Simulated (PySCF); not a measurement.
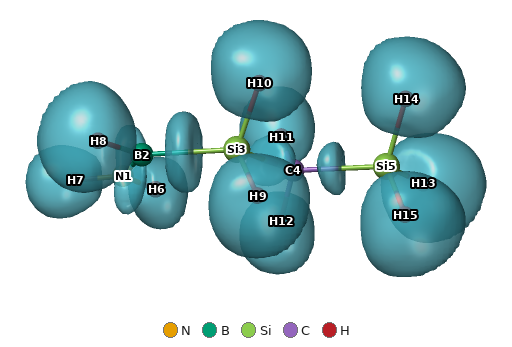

Figure. CH10BNSi2. Isosurface of the ELF at 0.85 (cyan), seen from one side. Only the valence region is drawn (cores and ρ < 0.01 e/Å³ removed).

Geometry: GFN2-xTB.

Method: PBE0/pcSseg-1, SCF density, gas phase, non-relativistic (PySCF 2.14.0).

```json
{"atom": "N", "x (Å)": "-2.5873", "y (Å)": "-0.8960", "z (Å)": "0.0390"}
{"atom": "B", "x (Å)": "-2.2904", "y (Å)": "0.3587", "z (Å)": "-0.4534"}
{"atom": "Si", "x (Å)": "-0.4251", "y (Å)": "0.9600", "z (Å)": "-0.5815"}
{"atom": "C", "x (Å)": "0.7990", "y (Å)": "-0.4293", "z (Å)": "-0.0778"}
{"atom": "Si", "x (Å)": "2.6381", "y (Å)": "0.0096", "z (Å)": "-0.1716"}
{"atom": "H", "x (Å)": "-1.8878", "y (Å)": "-1.5543", "z (Å)": "0.3451"}
{"atom": "H", "x (Å)": "-3.5206", "y (Å)": "-1.2637", "z (Å)": "0.1378"}
{"atom": "H", "x (Å)": "-3.2105", "y (Å)": "1.0196", "z (Å)": "-0.7751"}
{"atom": "H", "x (Å)": "-0.0920", "y (Å)": "2.1145", "z (Å)": "0.2823"}
{"atom": "H", "x (Å)": "-0.0014", "y (Å)": "1.3944", "z (Å)": "-1.9305"}
{"atom": "H", "x (Å)": "0.6168", "y (Å)": "-1.3014", "z (Å)": "-0.7095"}
{"atom": "H", "x (Å)": "0.5703", "y (Å)": "-0.7454", "z (Å)": "0.9422"}
{"atom": "H", "x (Å)": "3.4497", "y (Å)": "-1.1485", "z (Å)": "0.2316"}
{"atom": "H", "x (Å)": "3.0015", "y (Å)": "0.3712", "z (Å)": "-1.5421"}
{"atom": "H", "x (Å)": "2.9353", "y (Å)": "1.1186", "z (Å)": "0.7359"}
```

Q: Describe the localisation domains.

A: The surface consists of one region between bonded B–N atoms (shared pairs), one region between bonded B–Si atoms (shared pairs), two regions between bonded C–Si atoms (shared pairs) and ten regions around hydrogen nuclei.

Values along some short contacts:
B–N (1.38 Å): the ELF peaks at about 0.90 between the atoms; a short, strongly polar bond. C–Si (1.89 Å): the ELF peaks at about 0.95 between the atoms; localised, covalent bonding.

The PBE0/pcSseg-1 NMR shielding run behind this (15 atoms in its input) took 34 s of wall time on one thread of Arm Neoverse N1, with a peak memory of 0.71 GiB. The host was shared with other jobs.
